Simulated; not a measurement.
**Molecular dynamics of Si3N3H13 (part 2 of 4)**

Si3N3H13; RKS PBE/def2-SVP. It belongs to a series of runs on one base structure; here: dynamics from the highest image of the converged band.

Geometry of the input (Å):
```
Si 0.2057  -0.3089  0.0522
Si -0.3499  0.5395  2.9485
H  -1.8691  0.4688  3.0728
H  0.1079  0.5429  4.4052
H  -0.1409  2.0017  2.5522
H  1.5214  0.4094  0.0646
N  -1.0767  0.8611  -0.1497
H  -2.0253  0.4781  -0.2299
H  -1.0840  1.6314  0.5306
N  -0.1925  -1.3534  -1.2932
H  0.3587  -2.1828  -1.5214
H  -0.5319  -0.8982  -2.1445
N  0.7717  -1.8731  1.1592
H  0.0797  -2.6359  1.0739
Si 2.5119  -2.3966  1.0634
H  2.6689  -3.7301  1.7322
H  2.8959  -2.4872  -0.3845
H  3.3031  -1.3408  1.7674
H  0.5157  -1.2832  2.0575
```

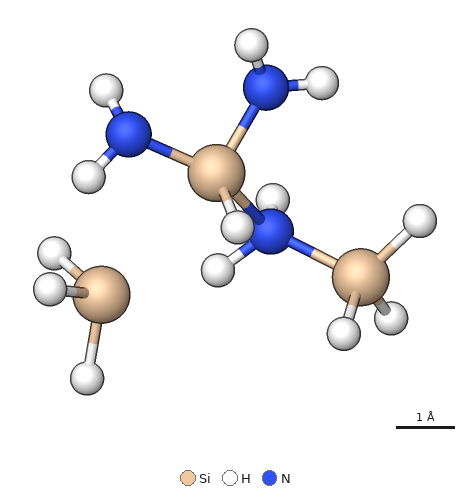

Fig. 1: The geometry at step 159 of the log (ball-and-stick view, seen at a tilt).

Log, continued
```
md step   116: t =    58.00 fs  T =    42.4 K  F+E_penalty+E_count = -28285.43115049 eV  E_kin = 0.093194 eV  conserved = -28285.33795606 eV  (32 SCF iters)
md step   117: t =    58.50 fs  T =    43.8 K  F+E_penalty+E_count = -28285.43426425 eV  E_kin = 0.096281 eV  conserved = -28285.33798295 eV  (33 SCF iters)
md step   118: t =    59.00 fs  T =    47.4 K  F+E_penalty+E_count = -28285.44220546 eV  E_kin = 0.104048 eV  conserved = -28285.33815745 eV  (33 SCF iters)
md step   119: t =    59.50 fs  T =    51.8 K  F+E_penalty+E_count = -28285.45224349 eV  E_kin = 0.113839 eV  conserved = -28285.33840402 eV  (33 SCF iters)
md step   120: t =    60.00 fs  T =    55.5 K  F+E_penalty+E_count = -28285.46051449 eV  E_kin = 0.121900 eV  conserved = -28285.33861422 eV  (33 SCF iters)
md step   121: t =    60.50 fs  T =    56.9 K  F+E_penalty+E_count = -28285.46369109 eV  E_kin = 0.124989 eV  conserved = -28285.33870174 eV  (32 SCF iters)
md step   122: t =    61.00 fs  T =    55.4 K  F+E_penalty+E_count = -28285.46032810 eV  E_kin = 0.121688 eV  conserved = -28285.33863991 eV  (33 SCF iters)
md step   123: t =    61.50 fs  T =    51.4 K  F+E_penalty+E_count = -28285.45132880 eV  E_kin = 0.112871 eV  conserved = -28285.33845816 eV  (33 SCF iters)
md step   124: t =    62.00 fs  T =    46.1 K  F+E_penalty+E_count = -28285.43950354 eV  E_kin = 0.101279 eV  conserved = -28285.33822433 eV  (33 SCF iters)
md step   125: t =    62.50 fs  T =    41.2 K  F+E_penalty+E_count = -28285.42851848 eV  E_kin = 0.090503 eV  conserved = -28285.33801499 eV  (33 SCF iters)
md step   126: t =    63.00 fs  T =    38.1 K  F+E_penalty+E_count = -28285.42166288 eV  E_kin = 0.083766 eV  conserved = -28285.33789690 eV  (33 SCF iters)
md step   127: t =    63.50 fs  T =    37.7 K  F+E_penalty+E_count = -28285.42078722 eV  E_kin = 0.082879 eV  conserved = -28285.33790849 eV  (33 SCF iters)
md step   128: t =    64.00 fs  T =    39.9 K  F+E_penalty+E_count = -28285.42571007 eV  E_kin = 0.087667 eV  conserved = -28285.33804316 eV  (33 SCF iters)
md step   129: t =    64.50 fs  T =    43.7 K  F+E_penalty+E_count = -28285.43432330 eV  E_kin = 0.096075 eV  conserved = -28285.33824831 eV  (32 SCF iters)
md step   130: t =    65.00 fs  T =    47.8 K  F+E_penalty+E_count = -28285.44343186 eV  E_kin = 0.104992 eV  conserved = -28285.33843942 eV  (32 SCF iters)
md step   131: t =    65.50 fs  T =    50.8 K  F+E_penalty+E_count = -28285.45007311 eV  E_kin = 0.111537 eV  conserved = -28285.33853589 eV  (32 SCF iters)
md step   132: t =    66.00 fs  T =    52.0 K  F+E_penalty+E_count = -28285.45276004 eV  E_kin = 0.114259 eV  conserved = -28285.33850073 eV  (33 SCF iters)
md step   133: t =    66.50 fs  T =    51.7 K  F+E_penalty+E_count = -28285.45204235 eV  E_kin = 0.113680 eV  conserved = -28285.33836210 eV  (32 SCF iters)
md step   134: t =    67.00 fs  T =    50.9 K  F+E_penalty+E_count = -28285.45005685 eV  E_kin = 0.111853 eV  conserved = -28285.33820422 eV  (32 SCF iters)
md step   135: t =    67.50 fs  T =    50.6 K  F+E_penalty+E_count = -28285.44923621 eV  E_kin = 0.111114 eV  conserved = -28285.33812259 eV  (32 SCF iters)
md step   136: t =    68.00 fs  T =    51.3 K  F+E_penalty+E_count = -28285.45085212 eV  E_kin = 0.112683 eV  conserved = -28285.33816917 eV  (33 SCF iters)
md step   137: t =    68.50 fs  T =    52.7 K  F+E_penalty+E_count = -28285.45422783 eV  E_kin = 0.115909 eV  conserved = -28285.33831900 eV  (33 SCF iters)
md step   138: t =    69.00 fs  T =    54.0 K  F+E_penalty+E_count = -28285.45710268 eV  E_kin = 0.118615 eV  conserved = -28285.33848815 eV  (33 SCF iters)
md step   139: t =    69.50 fs  T =    53.8 K  F+E_penalty+E_count = -28285.45691116 eV  E_kin = 0.118329 eV  conserved = -28285.33858186 eV  (33 SCF iters)
md step   140: t =    70.00 fs  T =    51.7 K  F+E_penalty+E_count = -28285.45222275 eV  E_kin = 0.113675 eV  conserved = -28285.33854800 eV  (32 SCF iters)
md step   141: t =    70.50 fs  T =    47.9 K  F+E_penalty+E_count = -28285.44356013 eV  E_kin = 0.105162 eV  conserved = -28285.33839778 eV  (33 SCF iters)
md step   142: t =    71.00 fs  T =    43.3 K  F+E_penalty+E_count = -28285.43326381 eV  E_kin = 0.095075 eV  conserved = -28285.33818880 eV  (32 SCF iters)
md step   143: t =    71.50 fs  T =    39.4 K  F+E_penalty+E_count = -28285.42460173 eV  E_kin = 0.086604 eV  conserved = -28285.33799728 eV  (32 SCF iters)
md step   144: t =    72.00 fs  T =    37.6 K  F+E_penalty+E_count = -28285.42058394 eV  E_kin = 0.082696 eV  conserved = -28285.33788760 eV  (32 SCF iters)
md step   145: t =    72.50 fs  T =    38.7 K  F+E_penalty+E_count = -28285.42293884 eV  E_kin = 0.085042 eV  conserved = -28285.33789679 eV  (32 SCF iters)
md step   146: t =    73.00 fs  T =    42.5 K  F+E_penalty+E_count = -28285.43151181 eV  E_kin = 0.093483 eV  conserved = -28285.33802855 eV  (33 SCF iters)
md step   147: t =    73.50 fs  T =    48.2 K  F+E_penalty+E_count = -28285.44420166 eV  E_kin = 0.105950 eV  conserved = -28285.33825203 eV  (32 SCF iters)
md step   148: t =    74.00 fs  T =    54.1 K  F+E_penalty+E_count = -28285.45747895 eV  E_kin = 0.118980 eV  conserved = -28285.33849892 eV  (32 SCF iters)
md step   149: t =    74.50 fs  T =    58.6 K  F+E_penalty+E_count = -28285.46745972 eV  E_kin = 0.128776 eV  conserved = -28285.33868327 eV  (33 SCF iters)
md step   150: t =    75.00 fs  T =    60.3 K  F+E_penalty+E_count = -28285.47125273 eV  E_kin = 0.132520 eV  conserved = -28285.33873245 eV  (33 SCF iters)
md step   151: t =    75.50 fs  T =    58.9 K  F+E_penalty+E_count = -28285.46807144 eV  E_kin = 0.129446 eV  conserved = -28285.33862503 eV  (32 SCF iters)
md step   152: t =    76.00 fs  T =    55.1 K  F+E_penalty+E_count = -28285.45955000 eV  E_kin = 0.121142 eV  conserved = -28285.33840772 eV  (32 SCF iters)
md step   153: t =    76.50 fs  T =    50.4 K  F+E_penalty+E_count = -28285.44901250 eV  E_kin = 0.110834 eV  conserved = -28285.33817809 eV  (33 SCF iters)
md step   154: t =    77.00 fs  T =    46.4 K  F+E_penalty+E_count = -28285.43997748 eV  E_kin = 0.101942 eV  conserved = -28285.33803537 eV  (33 SCF iters)
md step   155: t =    77.50 fs  T =    44.0 K  F+E_penalty+E_count = -28285.43464763 eV  E_kin = 0.096620 eV  conserved = -28285.33802715 eV  (33 SCF iters)
md step   156: t =    78.00 fs  T =    43.3 K  F+E_penalty+E_count = -28285.43318204 eV  E_kin = 0.095057 eV  conserved = -28285.33812550 eV  (32 SCF iters)
md step   157: t =    78.50 fs  T =    43.6 K  F+E_penalty+E_count = -28285.43408955 eV  E_kin = 0.095835 eV  conserved = -28285.33825502 eV  (33 SCF iters)
md step   158: t =    79.00 fs  T =    44.2 K  F+E_penalty+E_count = -28285.43538218 eV  E_kin = 0.097044 eV  conserved = -28285.33833807 eV  (33 SCF iters)
md step   159: t =    79.50 fs  T =    44.3 K  F+E_penalty+E_count = -28285.43576381 eV  E_kin = 0.097426 eV  conserved = -28285.33833810 eV  (33 SCF iters)
md step   160: t =    80.00 fs  T =    44.1 K  F+E_penalty+E_count = -28285.43521796 eV  E_kin = 0.096951 eV  conserved = -28285.33826744 eV  (33 SCF iters)
md step   161: t =    80.50 fs  T =    44.0 K  F+E_penalty+E_count = -28285.43483252 eV  E_kin = 0.096661 eV  conserved = -28285.33817175 eV  (32 SCF iters)
md step   162: t =    81.00 fs  T =    44.6 K  F+E_penalty+E_count = -28285.43611119 eV  E_kin = 0.098011 eV  conserved = -28285.33810028 eV  (32 SCF iters)
md step   163: t =    81.50 fs  T =    46.5 K  F+E_penalty+E_count = -28285.44019682 eV  E_kin = 0.102108 eV  conserved = -28285.33808845 eV  (32 SCF iters)
md step   164: t =    82.00 fs  T =    49.7 K  F+E_penalty+E_count = -28285.44729783 eV  E_kin = 0.109146 eV  conserved = -28285.33815215 eV  (33 SCF iters)
md step   165: t =    82.50 fs  T =    53.8 K  F+E_penalty+E_count = -28285.45642406 eV  E_kin = 0.118138 eV  conserved = -28285.33828604 eV  (32 SCF iters)
md step   166: t =    83.00 fs  T =    57.8 K  F+E_penalty+E_count = -28285.46547419 eV  E_kin = 0.127015 eV  conserved = -28285.33845908 eV  (32 SCF iters)
md step   167: t =    83.50 fs  T =    60.6 K  F+E_penalty+E_count = -28285.47175093 eV  E_kin = 0.133139 eV  conserved = -28285.33861161 eV  (33 SCF iters)
md step   168: t =    84.00 fs  T =    61.1 K  F+E_penalty+E_count = -28285.47291270 eV  E_kin = 0.134241 eV  conserved = -28285.33867202 eV  (33 SCF iters)
md step   169: t =    84.50 fs  T =    58.9 K  F+E_penalty+E_count = -28285.46808568 eV  E_kin = 0.129495 eV  conserved = -28285.33859032 eV  (33 SCF iters)
md step   170: t =    85.00 fs  T =    54.7 K  F+E_penalty+E_count = -28285.45859720 eV  E_kin = 0.120221 eV  conserved = -28285.33837587 eV  (32 SCF iters)
md step   171: t =    85.50 fs  T =    49.9 K  F+E_penalty+E_count = -28285.44780152 eV  E_kin = 0.109697 eV  conserved = -28285.33810467 eV  (33 SCF iters)
md step   172: t =    86.00 fs  T =    46.4 K  F+E_penalty+E_count = -28285.43990031 eV  E_kin = 0.102012 eV  conserved = -28285.33788837 eV  (33 SCF iters)
md step   173: t =    86.50 fs  T =    45.7 K  F+E_penalty+E_count = -28285.43824198 eV  E_kin = 0.100427 eV  conserved = -28285.33781519 eV  (33 SCF iters)
md step   174: t =    87.00 fs  T =    48.3 K  F+E_penalty+E_count = -28285.44396406 eV  E_kin = 0.106058 eV  conserved = -28285.33790595 eV  (33 SCF iters)
md step   175: t =    87.50 fs  T =    53.5 K  F+E_penalty+E_count = -28285.45567561 eV  E_kin = 0.117570 eV  conserved = -28285.33810556 eV  (32 SCF iters)
md step   176: t =    88.00 fs  T =    60.1 K  F+E_penalty+E_count = -28285.47029321 eV  E_kin = 0.131975 eV  conserved = -28285.33831830 eV  (33 SCF iters)
md step   177: t =    88.50 fs  T =    66.5 K  F+E_penalty+E_count = -28285.48449922 eV  E_kin = 0.146039 eV  conserved = -28285.33846045 eV  (32 SCF iters)
md step   178: t =    89.00 fs  T =    71.7 K  F+E_penalty+E_count = -28285.49603426 eV  E_kin = 0.157538 eV  conserved = -28285.33849577 eV  (33 SCF iters)
md step   179: t =    89.50 fs  T =    75.5 K  F+E_penalty+E_count = -28285.50427476 eV  E_kin = 0.165834 eV  conserved = -28285.33844064 eV  (33 SCF iters)
md step   180: t =    90.00 fs  T =    78.1 K  F+E_penalty+E_count = -28285.51002310 eV  E_kin = 0.171686 eV  conserved = -28285.33833732 eV  (32 SCF iters)
md step   181: t =    90.50 fs  T =    80.4 K  F+E_penalty+E_count = -28285.51485631 eV  E_kin = 0.176627 eV  conserved = -28285.33822887 eV  (32 SCF iters)
md step   182: t =    91.00 fs  T =    83.0 K  F+E_penalty+E_count = -28285.52044259 eV  E_kin = 0.182298 eV  conserved = -28285.33814440 eV  (32 SCF iters)
md step   183: t =    91.50 fs  T =    86.4 K  F+E_penalty+E_count = -28285.52806498 eV  E_kin = 0.189967 eV  conserved = -28285.33809814 eV  (31 SCF iters)
md step   184: t =    92.00 fs  T =    91.2 K  F+E_penalty+E_count = -28285.53839102 eV  E_kin = 0.200301 eV  conserved = -28285.33809001 eV  (32 SCF iters)
md step   185: t =    92.50 fs  T =    97.1 K  F+E_penalty+E_count = -28285.55149968 eV  E_kin = 0.213401 eV  conserved = -28285.33809918 eV  (33 SCF iters)
md step   186: t =    93.00 fs  T =   104.3 K  F+E_penalty+E_count = -28285.56723628 eV  E_kin = 0.229153 eV  conserved = -28285.33808295 eV  (31 SCF iters)
md step   187: t =    93.50 fs  T =   112.8 K  F+E_penalty+E_count = -28285.58588043 eV  E_kin = 0.247883 eV  conserved = -28285.33799724 eV  (31 SCF iters)
md step   188: t =    94.00 fs  T =   123.3 K  F+E_penalty+E_count = -28285.60883645 eV  E_kin = 0.271012 eV  conserved = -28285.33782493 eV  (31 SCF iters)
md step   189: t =    94.50 fs  T =   137.1 K  F+E_penalty+E_count = -28285.63887746 eV  E_kin = 0.301274 eV  conserved = -28285.33760332 eV  (31 SCF iters)
md step   190: t =    95.00 fs  T =   155.7 K  F+E_penalty+E_count = -28285.67956498 eV  E_kin = 0.342143 eV  conserved = -28285.33742220 eV  (31 SCF iters)
md step   191: t =    95.50 fs  T =   180.4 K  F+E_penalty+E_count = -28285.73389671 eV  E_kin = 0.396507 eV  conserved = -28285.33739012 eV  (31 SCF iters)
md step   192: t =    96.00 fs  T =   211.7 K  F+E_penalty+E_count = -28285.80269792 eV  E_kin = 0.465109 eV  conserved = -28285.33758881 eV  (31 SCF iters)
md step   193: t =    96.50 fs  T =   248.2 K  F+E_penalty+E_count = -28285.88343539 eV  E_kin = 0.545387 eV  conserved = -28285.33804802 eV  (31 SCF iters)
md step   194: t =    97.00 fs  T =   287.2 K  F+E_penalty+E_count = -28285.96985671 eV  E_kin = 0.631109 eV  conserved = -28285.33874755 eV  (31 SCF iters)
md step   195: t =    97.50 fs  T =   324.4 K  F+E_penalty+E_count = -28286.05240655 eV  E_kin = 0.712764 eV  conserved = -28285.33964267 eV  (31 SCF iters)
md step   196: t =    98.00 fs  T =   354.2 K  F+E_penalty+E_count = -28286.11908455 eV  E_kin = 0.778418 eV  conserved = -28285.34066614 eV  (31 SCF iters)
md step   197: t =    98.50 fs  T =   370.9 K  F+E_penalty+E_count = -28286.15669332 eV  E_kin = 0.815012 eV  conserved = -28285.34168089 eV  (31 SCF iters)
md step   198: t =    99.00 fs  T =   368.9 K  F+E_penalty+E_count = -28286.15312961 eV  E_kin = 0.810726 eV  conserved = -28285.34240334 eV  (31 SCF iters)
md step   199: t =    99.50 fs  T =   345.6 K  F+E_penalty+E_count = -28286.10173406 eV  E_kin = 0.759350 eV  conserved = -28285.34238443 eV  (31 SCF iters)
these checks for a lower state are left out or cut short: starts, cluster_reference, orbital_swaps, neighbouring_geometries, increment
1858 factors; their error is unknown
mean field -28286.00775419 eV, -1039.4916120220 hartree, gradient 1.1e-5 eV, S^2 0.000000; 0 other end points of the search recorded, 0 dependent functions left out
the calculation of the forces begins
reference -28286.00780516 eV, -1039.4916138948 hartree; 38, 38 occupied and 123, 123 virtual orbitals, 1858 factors
1858 factors; their error is unknown
mean field evaluation 1632: about -28266.1234 eV, gradient 9.8e1 eV
mean field -28286.00775419 eV, -1039.4916120220 hartree, gradient 1.2e-5 eV, S^2 0.000000; 1 other end points of the search recorded, 0 dependent functions left out
the calculation of the forces begins
reference -28286.00780516 eV, -1039.4916138948 hartree; 38, 38 occupied and 123, 123 virtual orbitals, 1858 factors
md step   200: t =   100.00 fs  T =   303.3 K  F+E_penalty+E_count = -28286.00775419 eV  E_kin = 0.666571 eV  conserved = -28285.34118366 eV  (31 SCF iters)
```

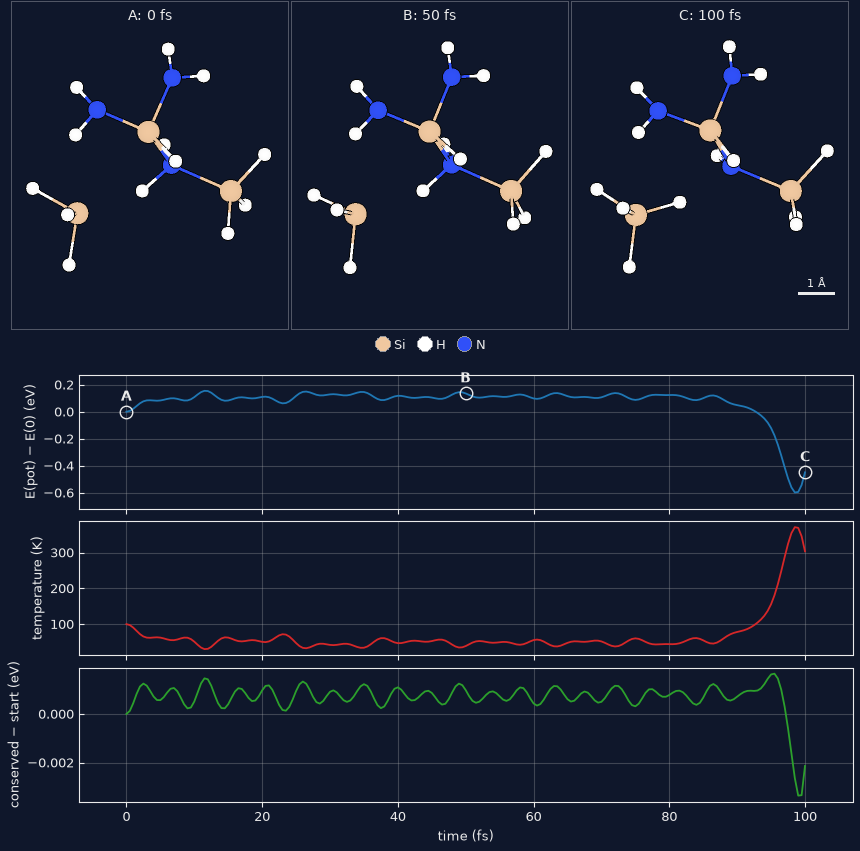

Fig. 2: Frames of the molecular dynamics (ball-and-stick, seen at a tilt) above the curves, on which the letters mark them. The trajectory kept here has 201 frames over 100 fs. The temperature starts at 100 K, ranges from 30 to 371 K and averages 80 K over the second half. The potential energy ends 0.449 eV below its first value. The conserved quantity stays within 0.005 eV. After an unweighted best fit of the last frame on the first, the root-mean-square displacement is 0.30 Å, and H19 has moved furthest (0.83 Å).

```
Total energy: -28286.00780516 eV, -1039.4916138948 hartree
Atom 0 at     0.220924    -0.360114     0.000143 Å, force     1.145139    -1.025042    -0.464483 eV/Å
Atom 1 at    -0.371436     0.507499     3.023734 Å, force    -2.327684     3.634962     2.721464 eV/Å
Atom 2 at    -1.829921     0.185598     3.140713 Å, force    -0.170636    -0.206922    -0.032292 eV/Å
Atom 3 at     0.162282     0.598660     4.423490 Å, force     0.017717     0.043041     0.236652 eV/Å
Atom 4 at    -0.365862     1.932863     2.486091 Å, force     0.207004    -0.216900     0.054768 eV/Å
Atom 5 at     1.480772     0.467503     0.054400 Å, force    -0.072647     0.053731    -0.014770 eV/Å
Atom 6 at    -1.033954     0.866803    -0.139891 Å, force     0.572134     0.063660     0.847357 eV/Å
Atom 7 at    -1.990740     0.548672    -0.256045 Å, force    -0.464077    -0.065537     0.016053 eV/Å
Atom 8 at    -0.991985     1.775174     0.363234 Å, force     0.018545    -0.644873    -0.248584 eV/Å
Atom 9 at    -0.214385    -1.341864    -1.352498 Å, force     0.438197    -0.985688     0.265640 eV/Å
Atom 10 at     0.231416    -2.272606    -1.481333 Å, force    -0.353142     0.738560     0.078902 eV/Å
Atom 11 at    -0.545923    -0.938288    -2.212862 Å, force    -0.225706     0.251446    -0.650546 eV/Å
Atom 12 at     0.809079    -1.742143     1.134178 Å, force     0.370645    -0.328664    -0.940329 eV/Å
Atom 13 at     0.093804    -2.451875     1.380448 Å, force     0.251352     0.211101    -0.139228 eV/Å
Atom 14 at     2.503345    -2.411543     1.062441 Å, force    -1.935163     0.263538    -0.466234 eV/Å
Atom 15 at     2.633975    -3.497352     2.089868 Å, force    -0.006395    -0.085950    -0.017388 eV/Å
Atom 16 at     2.772704    -2.963406    -0.336495 Å, force     0.255549     0.001220     0.295257 eV/Å
Atom 17 at     3.420811    -1.309046     1.382097 Å, force     0.499986     0.379783     0.025793 eV/Å
Atom 18 at     0.335080    -0.425862     2.359673 Å, force     1.779182    -2.081467    -1.568031 eV/Å
Dipole moment:    -0.272198    -0.193172    -0.372526 e Å
```

Trajectory as extended XYZ (Å, eV, eV/Å), 25 of the 201 frames kept, from step=0 to step=200
```
19
Properties=species:S:1:pos:R:3:forces:R:3 step=0 time_fs=0.0 energy=-28285.55879 temperature=100.0
Si    0.2057   -0.3089    0.0522    0.0240   0.0124  -0.0117
Si   -0.3499    0.5395    2.9485   -0.0049  -0.0059  -0.0041
H    -1.8691    0.4688    3.0728   -0.0029   0.0041   0.0063
H     0.1079    0.5429    4.4052    0.0018  -0.0009  -0.0016
H    -0.1409    2.0017    2.5522   -0.0015  -0.0018  -0.0034
H     1.5214    0.4094    0.0646   -0.0033  -0.0020  -0.0061
N    -1.0767    0.8611   -0.1497    0.0099  -0.0174   0.0292
H    -2.0253    0.4781   -0.2299    0.0008   0.0006  -0.0039
H    -1.0840    1.6314    0.5306   -0.0052  -0.0002  -0.0053
N    -0.1925   -1.3534   -1.2932   -0.0169  -0.0031  -0.0068
H     0.3587   -2.1828   -1.5214    0.0104   0.0007   0.0067
H    -0.5319   -0.8982   -2.1445    0.0011   0.0034  -0.0022
N     0.7717   -1.8731    1.1592   -0.0290   0.0069  -0.0150
H     0.0797   -2.6359    1.0739    0.0049  -0.0066  -0.0049
Si    2.5119   -2.3966    1.0634    0.0010   0.0004   0.0058
H     2.6689   -3.7301    1.7322   -0.0030   0.0011   0.0004
H     2.8959   -2.4872   -0.3845   -0.0008  -0.0016   0.0000
H     3.3031   -1.3408    1.7674   -0.0006  -0.0002   0.0000
H     0.5157   -1.2832    2.0575    0.0143   0.0103   0.0166
```

The PBE/def2-SVP dynamics run behind this (19 atoms in its input) needed 12 min on 4 threads of Intel Xeon Platinum 8259CL (Skylake/Cascade Lake), with a peak memory of 0.28 GiB. The command was `dft run input.yaml --threads 4 --pin off --max-ram 5120MiB --backend cpu --events-out ev --progress --plain --runs-dir out`. The host was shared, and the program was a development build.
